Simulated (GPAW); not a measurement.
# Screening of a field by 1T-NiS2 monolayer, part 2 of 2

How does 1T-NiS2 monolayer screen a perpendicular field?

GPAW 26.7.0; GPAW, PAW setups; layer in a repeated cell with vacuum, relaxation of atoms and in-plane cell (the session's first sound run).

So far. Step 8 (In a field): The dipole is now 0.0241 e Å, against 4.0e-4 in the run without a field.

## 9. In a field

Level of this step: GPAW, PAW setups; slab in vacuum (GPAW).

run.py

```python
import json
import numpy as np
from ase import Atoms
from gpaw import GPAW, PW
from gpaw.external import ConstantElectricField

slab = Atoms(
    ['S', 'Ni', 'S'],
    positions=[
        [1.67657, 0.96797, 9.00000],
        [0.00000, 0.00000, 10.17643],
        [-0.00000, 1.93593, 11.35285]],
    cell=[[3.35314, 0.0, 0.0], [-1.67657, 2.90391, 0.0], [0.0, 0.0, 20.3528]],
    pbc=[True, True, False])

slab.calc = GPAW(mode=PW(400), xc='PBE', kpts={'size': (9, 9, 1), 'gamma': True},
                 occupations={'name': 'fermi-dirac', 'width': 0.05}, nbands='160%',
                 convergence={'density': 1e-05}, maxiter=200,
                 poissonsolver={'dipolelayer': 'xy'},
                 external=ConstantElectricField(0.2, [0, 0, 1]),
                 symmetry={'tolerance': 1e-3}, txt='slab.txt')
result = {}
energy = slab.get_potential_energy()
fermi = slab.calc.get_fermi_level()
v = slab.calc.get_electrostatic_potential().mean((0, 1)) - fermi
n = slab.calc.get_pseudo_density().mean((0, 1))
L = slab.cell[2, 2]
z = np.arange(len(v)) * L / len(v)
low, high = slab.positions[:, 2].min(), slab.positions[:, 2].max()
below, above = np.interp([low - 6.8, high + 6.8], z, v)
slopes = [np.interp(x, z, np.gradient(v, z)) for x in (low - 6.8, high + 6.8)]
eps = np.array([[slab.calc.get_eigenvalues(k, s) for k in range(len(slab.calc.get_ibz_k_points()))]
                for s in range(slab.calc.get_number_of_spins())]) - fermi
top, bottom = eps[eps < 0].max(), eps[eps > 0].min()
dipole = slab.get_dipole_moment()[2]
print(f'energy {energy:.4f} eV, Fermi level {fermi:.4f} eV, dipole {dipole:.5f} e A')
print(f'potential 6.8 A off the faces, from the Fermi level: lower {below:.4f} eV, upper {above:.4f} eV')
print(f'slope of the potential there: lower {slopes[0]:.5f}, upper {slopes[1]:.5f} eV/A')
print(f'nearest levels on the mesh: {top:.4f} and {bottom:.4f} eV')
print('magnetic moment', round(slab.get_magnetic_moment(), 3))
result.update(energy=energy, fermi=fermi, dipole=dipole, below=below, above=above, slopes=slopes, edges=[top, bottom],
              z=z.tolist(), v=v.tolist(), n=n.tolist(), positions=slab.positions.tolist(),
              forces=slab.get_forces(apply_constraint=False).tolist(), moments=slab.get_magnetic_moments().tolist())
json.dump(result, open('result.json', 'w'))
```

Command:

```sh
OMP_NUM_THREADS=1 OPENBLAS_NUM_THREADS=1 python run.py
```

Output:

```text
energy -16.1049 eV, Fermi level -2.6015 eV, dipole 0.04814 e A
potential 6.8 A off the faces, from the Fermi level: lower 6.0073 eV, upper 5.1126 eV
slope of the potential there: lower -0.00000, upper -0.00002 eV/A
nearest levels on the mesh: -0.2769 and 0.3417 eV
magnetic moment 0.0
```

It took 71 s on 1 thread of Arm Neoverse V2, shared host; peak memory 0.25 GiB.

The electrostatic potential energy of an electron (without an applied field's), less the Fermi level, planar mean by z:

| z (Å) | electrostatic potential energy of an electron (without an applied field's), less the Fermi level, planar mean (eV) |
| --- | --- |
| 0 | 5.56 |
| 1 | 6.01 |
| 2 | 6.01 |
| 3 | 6.01 |
| 4 | 6.01 |
| 5 | 6.01 |
| 6 | 6.00 |
| 7 | 5.90 |
| 8 | 3.84 |
| 9 | -16.7 |
| 10 | -9.47 |
| 11 | -10.7 |
| 12 | -0.848 |
| 13 | 4.84 |
| 14 | 5.10 |
| 15 | 5.11 |
| 16 | 5.11 |
| 17 | 5.11 |
| 18 | 5.11 |
| 19 | 5.11 |
| 20 | 5.17 |

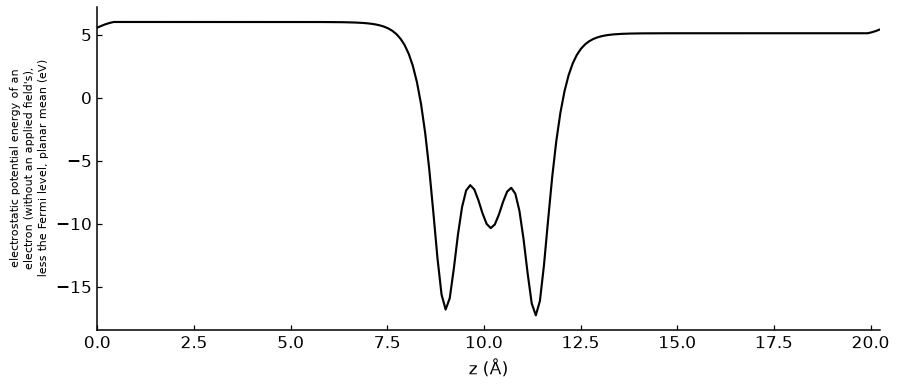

Electrostatic potential energy of an electron (without an applied field's), less the Fermi level, planar mean, plotted against z.

The dipole is now 0.0481 e Å, against 4.0e-4 in the run without a field.

## 10. Field on

Edit run.py of step 9 so:

```diff
@@ -19,3 +19,3 @@
                  poissonsolver={'dipolelayer': 'xy'},
-                 external=ConstantElectricField(0.2, [0, 0, 1]),
+                 external=ConstantElectricField(0.3, [0, 0, 1]),
                  symmetry={'tolerance': 1e-3}, txt='slab.txt')
```

Output:

```text
energy -16.1109 eV, Fermi level -2.6040 eV, dipole 0.07223 e A
potential 6.8 A off the faces, from the Fermi level: lower 6.2346 eV, upper 4.8921 eV
slope of the potential there: lower -0.00001, upper -0.00002 eV/A
nearest levels on the mesh: -0.2769 and 0.3416 eV
magnetic moment 0.0
```

Wall time 74 s (1 thread); peak memory 0.25 GiB.

The dipole is now 0.0722 e Å, against 4.0e-4 in the run without a field.

## 11. The series

The members are put on one axis.

This step: induced dipole against applied field (GPAW 26.7.0).

Table of dipole along the normal by field:

| field (V/Å) | dipole along the normal (e·Å) |
| --- | --- |
| -0.200 | -0.0481 |
| -0.100 | -0.0241 |
| -0.050 | -0.0120 |
| 0.000 | 4.0e-4 |
| 0.050 | 0.0120 |
| 0.100 | 0.0241 |
| 0.200 | 0.0481 |
| 0.300 | 0.0722 |

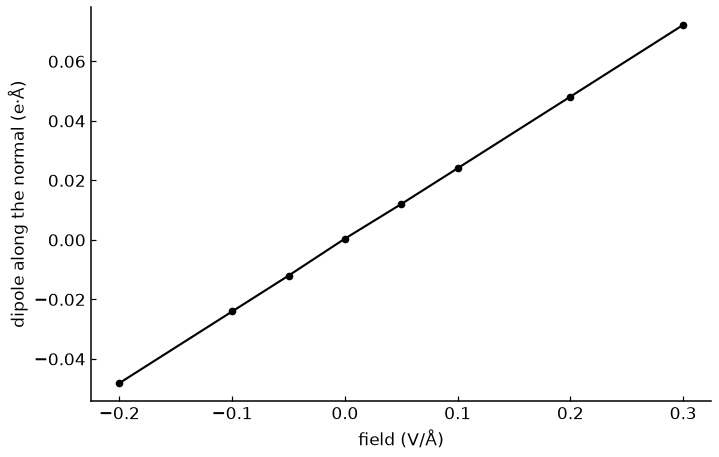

Dipole along the normal against field.

## 12. Results

```yaml
work_function_upper_and_lower_face_fermi_level_placed_in_the_gap_by_the_smearing: 5.553 and 5.561 eV
ionisation_energy_from_the_upper_face_highest_filled_level_on_the_mesh: 5.83 eV
electron_affinity_from_the_upper_face_lowest_empty_kohn_sham_level_on_the_mesh: 5.21 eV
dipole_along_the_normal: 4.0e-4 e Å
induced_dipole_per_field: 0.241 e Å per V/Å
out_of_plane_polarisability_per_area_alpha_eps_0_a: 4.47 Å
```

In words: The field induces 0.241 e Å per V/Å, a polarisable thickness α/(ε0 A) of 4.47 Å beside 2.35 Å between the outermost nuclei. A perfect conductor would give the distance between its two image planes; a dielectric of thickness t gives t(1 - 1/ε). The levels nearest the Fermi level on the mesh lie 0.619 eV apart, so the slab is gapped there: the smearing puts the Fermi level inside the gap, and from either face the ionisation energy is the work function plus 0.28 eV. Both are Kohn-Sham levels on the mesh, and semilocal gaps are too small, so the affinity tends to come out too large and the ionisation energy too small. The induced dipole is linear in the field over this range. The small printed dipole stands for a step of -7.4 meV from the lower to the upper face, and the probes find -8.3 meV; values this small are near the numerical noise of both. The runs had no spin polarisation, so a magnetic state, which thin layers of d-metal atoms can have, wasn't tested. The layer's cell and atoms come from the relaxation; spin-orbit coupling and temperature are left out.

[Logs are printed without paths, hosts, clocks, repeated set-up lines and the standing remarks that a program may print on its own settings, such as how far it seeks lower states.]

[Hosts, paths, dates, database ids (printed as entryN), source tags and the programs' standing remarks are cut or masked in the printed files.]
